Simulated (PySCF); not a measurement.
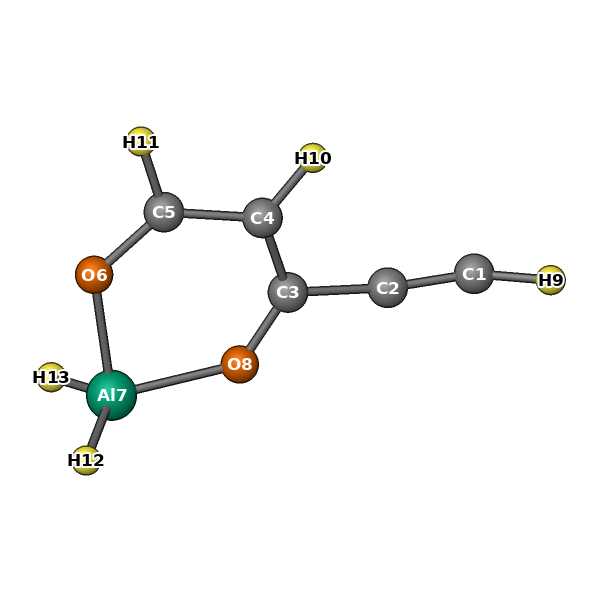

The questions are on isotropic NMR shieldings of the C atoms. Geometry: a frame of a GFN2-xTB molecular-dynamics simulation, not a minimum. Properties computed with GIAO PBE0/pcSseg-1 NMR shielding, non-relativistic, gas phase (PySCF 2.14.0).

**Which C atom is the most shielded (lowest chemical shift)?**

C2 (86.1 ppm).

**Which C atom is the least shielded (highest chemical shift)?**

C5 (−11.7 ppm).

**How wide is the range of C shifts?**

97.8 ppm.

List the isotropic NMR shieldings of the C atoms.

| atom | σ (ppm) |
| --- | --- |
| C1 | 85.1 |
| C2 | 86.1 |
| C3 | 13.0 |
| C4 | 65.2 |
| C5 | −11.7 |

The PBE0/pcSseg-1 NMR shielding run behind this (13 atoms in its input) took 57 s on one thread (processor not recorded).
